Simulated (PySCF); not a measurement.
# C2H7GeNO: core binding energies at several levels of theory, part 2 of 3

PySCF 2.14.0. Atoms count from 0. Earlier steps stand in the parts before.

## (6) X-ray photoelectron lines: PBE, X2C

The job: settings as JSON, then the geometry in Å.

```
{"job": {"kind": "xps", "xc": "PBE"}, "charge": 0, "multiplicity": 1}
C     -1.912822     0.193006     0.558035
Ge    -0.506999    -0.230699    -0.714372
C      1.179214    -0.289872     0.360293
N      2.307435     0.220922    -0.190152
O      1.144677    -0.793541     1.465055
H     -2.910858    -0.009396     0.145496
H     -1.854966     1.249719     0.854871
H     -1.752258    -0.429687     1.450024
H     -0.412576     0.802057    -1.863766
H     -0.709114    -1.626520    -1.333802
H      3.167365     0.204267     0.348761
H      2.300338     0.681299    -1.088827
```

Method: delta-SCF UKS PBE, pcX-2 on the ionised atom, pcseg-1 elsewhere, spin-free X2C.

The log of the run:

```text
ground state, core basis on atom 0 (C), 149 functions
  cycle   1  E = -2303.75113080  |g| = 9.20e-01
  cycle   2  E = -2301.67917905  |g| = 2.92e+00
  cycle   3  E = -2303.87933626  |g| = 4.83e-01
  cycle   4  E = -2303.92363673  |g| = 2.44e-01
  cycle   5  E = -2303.93622685  |g| = 5.40e-02
  cycle   6  E = -2303.93686458  |g| = 2.34e-02
  cycle   7  E = -2303.93699806  |g| = 5.37e-03
  cycle   8  E = -2303.93700850  |g| = 9.72e-04
  cycle   9  E = -2303.93700714  |g| = 2.92e-04
  E(ground) = -2303.94097377 Eh
hole in C 1s of atom 0
  cycle   1  E = -2292.73317829  |g| = 1.52e+00
  cycle   2  E = -2291.07870312  |g| = 2.32e+00
  cycle   3  E = -2293.17204771  |g| = 5.14e-01
  cycle   4  E = -2293.11090757  |g| = 6.64e-01
  cycle   5  E = -2293.26442179  |g| = 2.81e-01
  cycle   6  E = -2293.29802840  |g| = 7.40e-02
  cycle   7  E = -2293.30027536  |g| = 2.38e-02
  cycle   8  E = -2293.30047005  |g| = 1.13e-02
  cycle   9  E = -2293.30054164  |g| = 1.46e-03
  cycle  10  E = -2293.30054324  |g| = 4.96e-04
  E(ion) = -2293.30468347 Eh   <S^2> = 0.7609   hole on atom = 1.000   binding energy = 289.428 eV
ground state, core basis on atom 2 (C), 149 functions
  cycle   1  E = -2303.94201178  |g| = 7.78e-02
  cycle   2  E = -2303.94126801  |g| = 6.74e-02
  cycle   3  E = -2303.94148198  |g| = 6.21e-02
  cycle   4  E = -2303.94207572  |g| = 2.78e-02
  cycle   5  E = -2303.94225056  |g| = 2.36e-03
  cycle   6  E = -2303.94225564  |g| = 5.62e-04
  cycle   7  E = -2303.94225497  |g| = 8.97e-05
  E(ground) = -2303.94606555 Eh
hole in C 1s of atom 2
  cycle   1  E = -2292.64576020  |g| = 1.53e+00
  cycle   2  E = -2289.84149724  |g| = 2.58e+00
  cycle   3  E = -2292.86962122  |g| = 7.53e-01
  cycle   4  E = -2293.04851027  |g| = 6.09e-01
  cycle   5  E = -2293.05674506  |g| = 5.86e-01
  cycle   6  E = -2293.19564385  |g| = 1.45e-01
  cycle   7  E = -2293.20509590  |g| = 3.64e-02
  cycle   8  E = -2293.20566010  |g| = 1.19e-02
  cycle   9  E = -2293.20572814  |g| = 2.72e-03
  cycle  10  E = -2293.20573393  |g| = 7.44e-04
  cycle  11  E = -2293.20573472  |g| = 2.91e-04
  E(ion) = -2293.20945213 Eh   <S^2> = 0.7650   hole on atom = 1.000   binding energy = 292.158 eV
ground state, core basis on atom 3 (N), 149 functions
  cycle   1  E = -2303.94775177  |g| = 9.27e-02
  cycle   2  E = -2303.94730465  |g| = 5.01e-02
  cycle   3  E = -2303.94649249  |g| = 7.89e-02
  cycle   4  E = -2303.94776340  |g| = 2.38e-02
  cycle   5  E = -2303.94787478  |g| = 1.35e-03
  cycle   6  E = -2303.94787406  |g| = 4.09e-04
  E(ground) = -2303.95211876 Eh
hole in N 1s of atom 3
  cycle   1  E = -2288.36465359  |g| = 1.88e+00
  cycle   2  E = -2285.05075473  |g| = 3.15e+00
  cycle   3  E = -2288.61049535  |g| = 9.62e-01
  cycle   4  E = -2288.57303525  |g| = 1.09e+00
  cycle   5  E = -2289.01735268  |g| = 2.70e-01
  cycle   6  E = -2289.05249083  |g| = 1.15e-01
  cycle   7  E = -2289.05841124  |g| = 2.77e-02
  cycle   8  E = -2289.05879662  |g| = 7.53e-03
  cycle   9  E = -2289.05883372  |g| = 1.58e-03
  cycle  10  E = -2289.05883464  |g| = 4.24e-04
  E(ion) = -2289.06301221 Eh   <S^2> = 0.7585   hole on atom = 1.000   binding energy = 405.153 eV
ground state, core basis on atom 4 (O), 149 functions
  cycle   1  E = -2303.96390944  |g| = 1.16e-01
  cycle   2  E = -2303.96102851  |g| = 1.28e-01
  cycle   3  E = -2303.96115072  |g| = 1.26e-01
  cycle   4  E = -2303.96421686  |g| = 5.88e-03
  cycle   5  E = -2303.96422338  |g| = 1.79e-03
  cycle   6  E = -2303.96422609  |g| = 3.28e-04
  E(ground) = -2303.96809555 Eh
hole in O 1s of atom 4
  cycle   1  E = -2283.42752797  |g| = 2.25e+00
  cycle   2  E = -2282.39443532  |g| = 2.57e+00
  cycle   3  E = -2284.01434396  |g| = 7.50e-01
  cycle   4  E = -2283.99579115  |g| = 7.52e-01
  cycle   5  E = -2284.26274859  |g| = 8.42e-02
  cycle   6  E = -2284.26584001  |g| = 3.08e-02
  cycle   7  E = -2284.26627948  |g| = 7.23e-03
  cycle   8  E = -2284.26630707  |g| = 2.29e-03
  cycle   9  E = -2284.26630977  |g| = 3.90e-04
  E(ion) = -2284.27013343 Eh   <S^2> = 0.7575   hole on atom = 1.000   binding energy = 536.009 eV
```

Run time: 19 s. Hardware: 1 thread of Arm Neoverse V1, shared host; peak memory 0.51 GiB.

The holes in one table. −ε is the ground-state orbital energy:

```
     hole  stands for                 environment  ΔSCF (eV)  −ε (eV)   ⟨S²⟩
C1s on C0          C0  methyl carbon bonded to Ge     289.43    269.0  0.761
C1s on C2          C2             carbonyl carbon     292.16    271.5  0.765
N1s on N3          N3         amide-type nitrogen     405.15    381.6  0.759
O1s on O4          O4  amide-type carbonyl oxygen     536.01    509.8  0.758
```

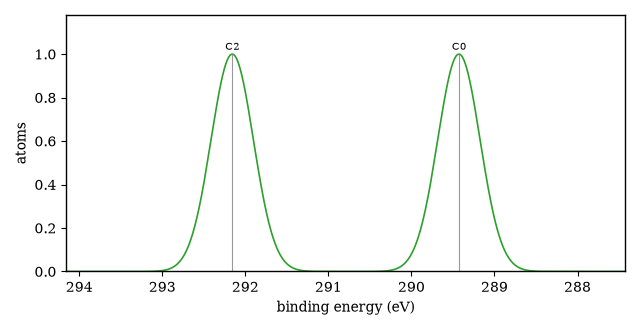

The C1s photoelectron lines, weighted by the number of atoms. Lines are broadened to a width of 0.60 eV (Gaussian).

## (7) Core-electron binding energies: HF, X2C

Same as in step 6 but for these lines:

```diff
@@ -1,2 +1,2 @@
-{"job": {"kind": "xps", "xc": "PBE"}, "charge": 0, "multiplicity": 1}
+{"job": {"kind": "xps", "xc": "HF"}, "charge": 0, "multiplicity": 1}
 C     -1.912822     0.193006     0.558035
```

Level: delta-SCF UKS HF, pcX-2 on the ionised atom, pcseg-1 elsewhere, spin-free X2C.

The log of the run:

```text
ground state, core basis on atom 0 (C), 149 functions
  cycle   1  E = -2301.38367515  |g| = 7.39e-01
  cycle   2  E = -2301.45190368  |g| = 6.11e-01
  cycle   3  E = -2301.52195255  |g| = 6.68e-02
  cycle   4  E = -2301.52403832  |g| = 1.89e-02
  cycle   5  E = -2301.52423380  |g| = 7.78e-03
  cycle   6  E = -2301.52428134  |g| = 3.84e-03
  cycle   7  E = -2301.52429217  |g| = 1.18e-03
  cycle   8  E = -2301.52429304  |g| = 3.85e-04
  E(ground) = -2301.52429304 Eh
hole in C 1s of atom 0
  cycle   1  E = -2290.29615620  |g| = 1.49e+00
  cycle   2  E = -2290.65294818  |g| = 7.82e-01
  cycle   3  E = -2290.85531317  |g| = 9.89e-02
  cycle   4  E = -2290.85958499  |g| = 2.10e-02
  cycle   5  E = -2290.86017622  |g| = 1.41e-02
  cycle   6  E = -2290.86048728  |g| = 8.43e-03
  cycle   7  E = -2290.86063370  |g| = 2.77e-03
  cycle   8  E = -2290.86064865  |g| = 9.79e-04
  cycle   9  E = -2290.86065005  |g| = 2.40e-04
  E(ion) = -2290.86065005 Eh   <S^2> = 0.7867   hole on atom = 1.000   binding energy = 290.173 eV
ground state, core basis on atom 2 (C), 149 functions
  cycle   1  E = -2301.53214912  |g| = 3.89e-02
  cycle   2  E = -2301.53238215  |g| = 1.19e-02
  cycle   3  E = -2301.53240806  |g| = 5.67e-03
  cycle   4  E = -2301.53241498  |g| = 1.22e-03
  cycle   5  E = -2301.53241535  |g| = 3.39e-04
  E(ground) = -2301.53241535 Eh
hole in C 1s of atom 2
  cycle   1  E = -2290.18574994  |g| = 1.49e+00
  cycle   2  E = -2290.43763938  |g| = 9.53e-01
  cycle   3  E = -2290.71825611  |g| = 2.06e-01
  cycle   4  E = -2290.73315480  |g| = 7.11e-02
  cycle   5  E = -2290.73552079  |g| = 2.48e-02
  cycle   6  E = -2290.73652423  |g| = 2.08e-02
  cycle   7  E = -2290.73763045  |g| = 1.89e-02
  cycle   8  E = -2290.73826138  |g| = 1.94e-02
  cycle   9  E = -2290.73548952  |g| = 1.50e-02
  cycle  10  E = -2290.73440291  |g| = 8.57e-03
  cycle  11  E = -2290.73435179  |g| = 5.40e-03
  cycle  12  E = -2290.73442006  |g| = 3.13e-03
  cycle  13  E = -2290.73446228  |g| = 2.14e-03
  cycle  14  E = -2290.73446700  |g| = 1.24e-03
  cycle  15  E = -2290.73447037  |g| = 3.77e-04
  E(ion) = -2290.73447037 Eh   <S^2> = 0.8398   hole on atom = 1.000   binding energy = 293.827 eV
ground state, core basis on atom 3 (N), 149 functions
  cycle   1  E = -2301.53490056  |g| = 3.24e-02
  cycle   2  E = -2301.53501338  |g| = 7.36e-03
  cycle   3  E = -2301.53502495  |g| = 3.72e-03
  cycle   4  E = -2301.53502799  |g| = 7.16e-04
  cycle   5  E = -2301.53502826  |g| = 4.65e-04
  E(ground) = -2301.53502826 Eh
hole in N 1s of atom 3
  cycle   1  E = -2285.93505987  |g| = 1.84e+00
  cycle   2  E = -2286.34170496  |g| = 1.02e+00
  cycle   3  E = -2286.61447881  |g| = 1.55e-01
  cycle   4  E = -2286.62158731  |g| = 7.55e-02
  cycle   5  E = -2286.62378038  |g| = 1.71e-02
  cycle   6  E = -2286.62417817  |g| = 7.80e-03
  cycle   7  E = -2286.62427705  |g| = 3.11e-03
  cycle   8  E = -2286.62429666  |g| = 1.82e-03
  cycle   9  E = -2286.62430710  |g| = 1.54e-03
  cycle  10  E = -2286.62431722  |g| = 1.42e-03
  cycle  11  E = -2286.62434298  |g| = 1.12e-03
  cycle  12  E = -2286.62437440  |g| = 6.25e-04
  cycle  13  E = -2286.62437816  |g| = 2.34e-04
  E(ion) = -2286.62437816 Eh   <S^2> = 0.7843   hole on atom = 1.000   binding energy = 405.739 eV
ground state, core basis on atom 4 (O), 149 functions
  cycle   1  E = -2301.55228902  |g| = 3.85e-02
  cycle   2  E = -2301.55240905  |g| = 1.29e-02
  cycle   3  E = -2301.55243282  |g| = 6.81e-03
  cycle   4  E = -2301.55244085  |g| = 6.88e-04
  cycle   5  E = -2301.55244099  |g| = 3.03e-04
  E(ground) = -2301.55244099 Eh
hole in O 1s of atom 4
  cycle   1  E = -2281.01426720  |g| = 2.20e+00
  cycle   2  E = -2281.52868154  |g| = 1.21e+00
  cycle   3  E = -2281.84412599  |g| = 1.19e-01
  cycle   4  E = -2281.84914453  |g| = 3.69e-02
  cycle   5  E = -2281.84987055  |g| = 1.57e-02
  cycle   6  E = -2281.85014326  |g| = 6.18e-03
  cycle   7  E = -2281.85018202  |g| = 2.61e-03
  cycle   8  E = -2281.85019495  |g| = 1.47e-03
  cycle   9  E = -2281.85020195  |g| = 9.36e-04
  cycle  10  E = -2281.85020597  |g| = 6.73e-04
  cycle  11  E = -2281.85020885  |g| = 3.88e-04
  E(ion) = -2281.85020885 Eh   <S^2> = 0.7714   hole on atom = 1.000   binding energy = 536.125 eV
```

It took 27 s on 1 thread of Arm Neoverse V1, shared host; peak memory 0.49 GiB.

Binding energies by hole, beside the orbital energy of the ground state; the difference holds orbital relaxation and, for a density functional, its self-interaction error:

```
     hole  stands for                 environment  ΔSCF (eV)  −ε (eV)   ⟨S²⟩
C1s on C0          C0  methyl carbon bonded to Ge     290.17    305.5  0.787
C1s on C2          C2             carbonyl carbon     293.83    308.8  0.840
N1s on N3          N3         amide-type nitrogen     405.74    424.5  0.784
O1s on O4          O4  amide-type carbonyl oxygen     536.13    558.9  0.771
```

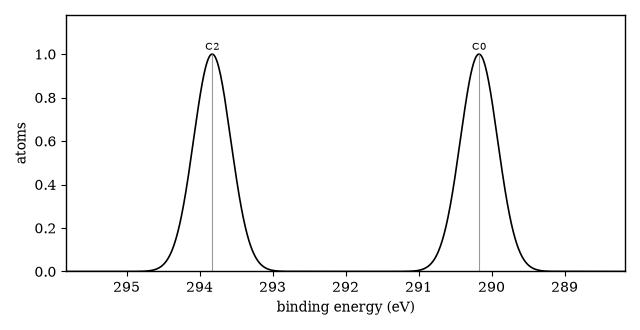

The C1s photoelectron lines, weighted by the number of atoms. Lines are broadened to a width of 0.60 eV (Gaussian).

## (8) Core-electron binding energies: SCAN, X2C

Same as in step 7 but for these lines:

```diff
@@ -1,2 +1,2 @@
-{"job": {"kind": "xps", "xc": "HF"}, "charge": 0, "multiplicity": 1}
+{"job": {"kind": "xps", "basis": "pcX-1"}, "charge": 0, "multiplicity": 1}
 C     -1.912822     0.193006     0.558035
```

Level: delta-SCF UKS SCAN, pcX-1 on the ionised atom, pcseg-1 elsewhere, spin-free X2C.

The log of the run:

```text
ground state, core basis on atom 0 (C), 128 functions
  cycle   1  E = -2304.19170179  |g| = 8.27e-01
  cycle   2  E = -2302.99595721  |g| = 2.38e+00
  cycle   3  E = -2304.31544130  |g| = 3.29e-01
  cycle   4  E = -2304.33587591  |g| = 1.61e-01
  cycle   5  E = -2304.34173555  |g| = 2.80e-02
  cycle   6  E = -2304.34193932  |g| = 1.10e-02
  cycle   7  E = -2304.34196866  |g| = 2.96e-03
  cycle   8  E = -2304.34197221  |g| = 5.27e-04
  cycle   9  E = -2304.34197303  |g| = 1.88e-04
  E(ground) = -2304.48534949 Eh
hole in C 1s of atom 0
  cycle   1  E = -2293.10422433  |g| = 1.50e+00
  cycle   2  E = -2292.47001407  |g| = 1.76e+00
  cycle   3  E = -2293.62739109  |g| = 3.30e-01
  cycle   4  E = -2293.66699896  |g| = 1.22e-01
  cycle   5  E = -2293.67133370  |g| = 8.10e-02
  cycle   6  E = -2293.67347600  |g| = 3.93e-02
  cycle   7  E = -2293.67415525  |g| = 5.14e-03
  cycle   8  E = -2293.67416864  |g| = 2.82e-03
  cycle   9  E = -2293.67417224  |g| = 1.30e-03
  cycle  10  E = -2293.67417438  |g| = 4.22e-04
  E(ion) = -2293.81713512 Eh   <S^2> = 0.7677   hole on atom = 1.000   binding energy = 290.297 eV
ground state, core basis on atom 2 (C), 128 functions
  cycle   1  E = -2304.34114130  |g| = 5.03e-02
  cycle   2  E = -2304.33999787  |g| = 8.48e-02
  cycle   3  E = -2304.34162994  |g| = 1.99e-02
  cycle   4  E = -2304.34170007  |g| = 7.02e-03
  cycle   5  E = -2304.34171032  |g| = 1.42e-03
  cycle   6  E = -2304.34171172  |g| = 3.59e-04
  E(ground) = -2304.48461725 Eh
hole in C 1s of atom 2
  cycle   1  E = -2293.00147527  |g| = 1.51e+00
  cycle   2  E = -2290.60225310  |g| = 2.33e+00
  cycle   3  E = -2293.22319586  |g| = 7.58e-01
  cycle   4  E = -2293.44088077  |g| = 5.36e-01
  cycle   5  E = -2293.44360852  |g| = 5.20e-01
  cycle   6  E = -2293.55748913  |g| = 1.10e-01
  cycle   7  E = -2293.56306556  |g| = 2.76e-02
  cycle   8  E = -2293.56341605  |g| = 7.89e-03
  cycle   9  E = -2293.56345317  |g| = 3.05e-03
  cycle  10  E = -2293.56346032  |g| = 1.58e-03
  cycle  11  E = -2293.56346512  |g| = 8.60e-04
  cycle  12  E = -2293.56346680  |g| = 3.66e-04
  E(ion) = -2293.70510631 Eh   <S^2> = 0.7794   hole on atom = 1.000   binding energy = 293.325 eV
ground state, core basis on atom 3 (N), 128 functions
  cycle   1  E = -2304.34254572  |g| = 5.72e-02
  cycle   2  E = -2304.34128823  |g| = 9.16e-02
  cycle   3  E = -2304.34319997  |g| = 8.85e-03
  cycle   4  E = -2304.34318707  |g| = 1.15e-02
  cycle   5  E = -2304.34321323  |g| = 1.44e-03
  cycle   6  E = -2304.34321523  |g| = 2.92e-04
  E(ground) = -2304.48481239 Eh
hole in N 1s of atom 3
  cycle   1  E = -2288.73015034  |g| = 1.86e+00
  cycle   2  E = -2287.65609599  |g| = 2.31e+00
  cycle   3  E = -2289.11711329  |g| = 8.53e-01
  cycle   4  E = -2289.25057891  |g| = 6.56e-01
  cycle   5  E = -2289.41799832  |g| = 7.92e-02
  cycle   6  E = -2289.42000978  |g| = 4.49e-02
  cycle   7  E = -2289.42109929  |g| = 8.83e-03
  cycle   8  E = -2289.42113876  |g| = 3.27e-03
  cycle   9  E = -2289.42114541  |g| = 9.03e-04
  cycle  10  E = -2289.42114785  |g| = 4.56e-04
  E(ion) = -2289.56168895 Eh   <S^2> = 0.7645   hole on atom = 1.000   binding energy = 406.079 eV
ground state, core basis on atom 4 (O), 128 functions
  cycle   1  E = -2304.34417005  |g| = 3.53e-02
  cycle   2  E = -2304.34384249  |g| = 4.64e-02
  cycle   3  E = -2304.34431010  |g| = 1.31e-02
  cycle   4  E = -2304.34432461  |g| = 1.15e-02
  cycle   5  E = -2304.34434620  |g| = 1.10e-03
  cycle   6  E = -2304.34434753  |g| = 1.42e-04
  E(ground) = -2304.48497197 Eh
hole in O 1s of atom 4
  cycle   1  E = -2283.77977834  |g| = 2.22e+00
  cycle   2  E = -2283.15171853  |g| = 2.25e+00
  cycle   3  E = -2284.41866661  |g| = 6.56e-01
  cycle   4  E = -2284.45359239  |g| = 5.61e-01
  cycle   5  E = -2284.60550717  |g| = 6.81e-02
  cycle   6  E = -2284.60745198  |g| = 2.65e-02
  cycle   7  E = -2284.60775562  |g| = 7.19e-03
  cycle   8  E = -2284.60778502  |g| = 3.05e-03
  cycle   9  E = -2284.60779247  |g| = 1.20e-03
  cycle  10  E = -2284.60779550  |g| = 7.94e-04
  cycle  11  E = -2284.60779533  |g| = 4.32e-04
  E(ion) = -2284.75051744 Eh   <S^2> = 0.7648   hole on atom = 1.000   binding energy = 537.002 eV
```

Wall time 24 s (1 thread of Arm Neoverse V1, shared host); peak memory 0.49 GiB.

Binding energies by hole, beside the orbital energy of the ground state; the difference holds orbital relaxation and, for a density functional, its self-interaction error:

```
     hole  stands for                 environment  ΔSCF (eV)  −ε (eV)   ⟨S²⟩
C1s on C0          C0  methyl carbon bonded to Ge     290.30    273.4  0.768
C1s on C2          C2             carbonyl carbon     293.33    276.2  0.779
N1s on N3          N3         amide-type nitrogen     406.08    386.7  0.764
O1s on O4          O4  amide-type carbonyl oxygen     537.00    515.5  0.765
```

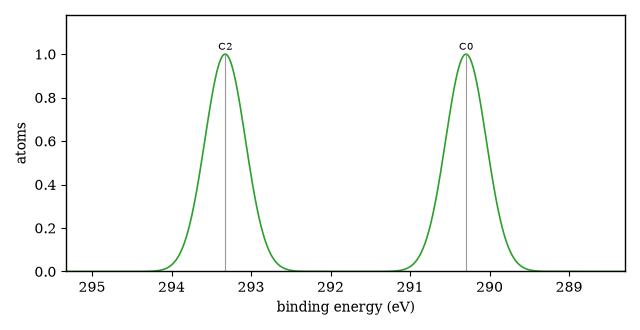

The C1s photoelectron lines, weighted by the number of atoms. Lines are broadened to a width of 0.60 eV (Gaussian).

## (9) Core-electron binding energies: SCAN, X2C

Same as in step 8 but for these lines:

```diff
@@ -1,2 +1,2 @@
-{"job": {"kind": "xps", "basis": "pcX-1"}, "charge": 0, "multiplicity": 1}
+{"job": {"kind": "xps", "basis": "def2-TZVP"}, "charge": 0, "multiplicity": 1}
 C     -1.912822     0.193006     0.558035
```

Level: delta-SCF UKS SCAN, def2-TZVP on the ionised atom, pcseg-1 elsewhere, spin-free X2C.

The log of the run:

```text
ground state, core basis on atom 0 (C), 135 functions
  cycle   1  E = -2304.20834536  |g| = 8.35e-01
  cycle   2  E = -2303.00769544  |g| = 2.38e+00
  cycle   3  E = -2304.33346532  |g| = 3.41e-01
  cycle   4  E = -2304.35581333  |g| = 1.61e-01
  cycle   5  E = -2304.36169385  |g| = 2.82e-02
  cycle   6  E = -2304.36190604  |g| = 1.10e-02
  cycle   7  E = -2304.36193237  |g| = 2.92e-03
  cycle   8  E = -2304.36193670  |g| = 5.50e-04
  cycle   9  E = -2304.36193565  |g| = 1.91e-04
  E(ground) = -2304.50554067 Eh
hole in C 1s of atom 0
  cycle   1  E = -2293.12254235  |g| = 1.47e+00
  cycle   2  E = -2292.51989867  |g| = 1.61e+00
  cycle   3  E = -2293.60936305  |g| = 3.82e-01
  cycle   4  E = -2293.66777023  |g| = 1.52e-01
  cycle   5  E = -2293.67421502  |g| = 9.80e-02
  cycle   6  E = -2293.67779050  |g| = 3.50e-02
  cycle   7  E = -2293.67835579  |g| = 5.09e-03
  cycle   8  E = -2293.67836798  |g| = 2.94e-03
  cycle   9  E = -2293.67837550  |g| = 1.44e-03
  cycle  10  E = -2293.67837538  |g| = 3.65e-04
  E(ion) = -2293.82133525 Eh   <S^2> = 0.7665   hole on atom = 1.000   binding energy = 290.732 eV
ground state, core basis on atom 2 (C), 135 functions
  cycle   1  E = -2304.36784509  |g| = 1.77e-02
  cycle   2  E = -2304.36783325  |g| = 1.83e-02
  cycle   3  E = -2304.36790533  |g| = 8.24e-03
  cycle   4  E = -2304.36791538  |g| = 4.34e-03
  cycle   5  E = -2304.36791565  |g| = 8.50e-04
  cycle   6  E = -2304.36791975  |g| = 2.70e-04
  E(ground) = -2304.51125798 Eh
hole in C 1s of atom 2
  cycle   1  E = -2293.02858745  |g| = 1.47e+00
  cycle   2  E = -2290.66666095  |g| = 2.19e+00
  cycle   3  E = -2293.19548673  |g| = 7.94e-01
  cycle   4  E = -2293.47511397  |g| = 4.94e-01
  cycle   5  E = -2293.45958371  |g| = 5.16e-01
  cycle   6  E = -2293.56909575  |g| = 1.26e-01
  cycle   7  E = -2293.57668108  |g| = 2.78e-02
  cycle   8  E = -2293.57703160  |g| = 9.00e-03
  cycle   9  E = -2293.57707857  |g| = 3.06e-03
  cycle  10  E = -2293.57708803  |g| = 1.57e-03
  cycle  11  E = -2293.57708958  |g| = 8.20e-04
  cycle  12  E = -2293.57709163  |g| = 3.62e-04
  E(ion) = -2293.71883444 Eh   <S^2> = 0.7770   hole on atom = 1.000   binding energy = 293.677 eV
ground state, core basis on atom 3 (N), 135 functions
  cycle   1  E = -2304.37262316  |g| = 2.73e-02
  cycle   2  E = -2304.37225247  |g| = 5.03e-02
  cycle   3  E = -2304.37272269  |g| = 1.11e-02
  cycle   4  E = -2304.37273875  |g| = 6.21e-03
  cycle   5  E = -2304.37274821  |g| = 4.25e-04
  E(ground) = -2304.51488299 Eh
hole in N 1s of atom 3
  cycle   1  E = -2288.75650802  |g| = 1.80e+00
  cycle   2  E = -2287.68786768  |g| = 2.17e+00
  cycle   3  E = -2289.09598537  |g| = 8.91e-01
  cycle   4  E = -2289.28341518  |g| = 6.16e-01
  cycle   5  E = -2289.43019155  |g| = 8.50e-02
  cycle   6  E = -2289.43273791  |g| = 4.49e-02
  cycle   7  E = -2289.43379937  |g| = 8.94e-03
  cycle   8  E = -2289.43384177  |g| = 3.57e-03
  cycle   9  E = -2289.43385010  |g| = 9.43e-04
  cycle  10  E = -2289.43385101  |g| = 4.88e-04
  E(ion) = -2289.57429741 Eh   <S^2> = 0.7641   hole on atom = 1.000   binding energy = 406.554 eV
ground state, core basis on atom 4 (O), 135 functions
  cycle   1  E = -2304.38657268  |g| = 4.95e-02
  cycle   2  E = -2304.38441899  |g| = 1.16e-01
  cycle   3  E = -2304.38691204  |g| = 1.57e-02
  cycle   4  E = -2304.38696200  |g| = 4.94e-03
  cycle   5  E = -2304.38696489  |g| = 8.53e-04
  cycle   6  E = -2304.38696856  |g| = 3.20e-04
  E(ground) = -2304.52789826 Eh
hole in O 1s of atom 4
  cycle   1  E = -2283.81554524  |g| = 2.14e+00
  cycle   2  E = -2283.20931914  |g| = 2.05e+00
  cycle   3  E = -2284.39913338  |g| = 7.19e-01
  cycle   4  E = -2284.50367892  |g| = 5.09e-01
  cycle   5  E = -2284.62652255  |g| = 8.29e-02
  cycle   6  E = -2284.62938661  |g| = 2.52e-02
  cycle   7  E = -2284.62966309  |g| = 7.81e-03
  cycle   8  E = -2284.62969906  |g| = 3.08e-03
  cycle   9  E = -2284.62970692  |g| = 1.30e-03
  cycle  10  E = -2284.62971059  |g| = 8.26e-04
  cycle  11  E = -2284.62971028  |g| = 4.40e-04
  E(ion) = -2284.77204670 Eh   <S^2> = 0.7648   hole on atom = 1.000   binding energy = 537.584 eV
```

It took 27 s on 1 thread of Arm Neoverse V1, shared host; peak memory 0.49 GiB.

Binding energies by hole, beside the orbital energy of the ground state; the difference holds orbital relaxation and, for a density functional, its self-interaction error:

```
     hole  stands for                 environment  ΔSCF (eV)  −ε (eV)   ⟨S²⟩
C1s on C0          C0  methyl carbon bonded to Ge     290.73    273.5  0.766
C1s on C2          C2             carbonyl carbon     293.68    276.2  0.777
N1s on N3          N3         amide-type nitrogen     406.55    386.8  0.764
O1s on O4          O4  amide-type carbonyl oxygen     537.58    515.7  0.765
```

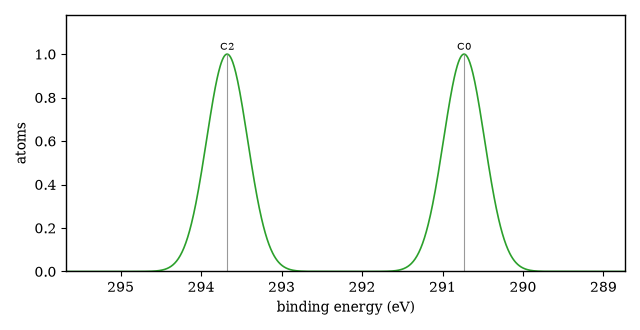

The C1s photoelectron lines, weighted by the number of atoms. Lines are broadened to a width of 0.60 eV (Gaussian).

[end of part 2 of 3]
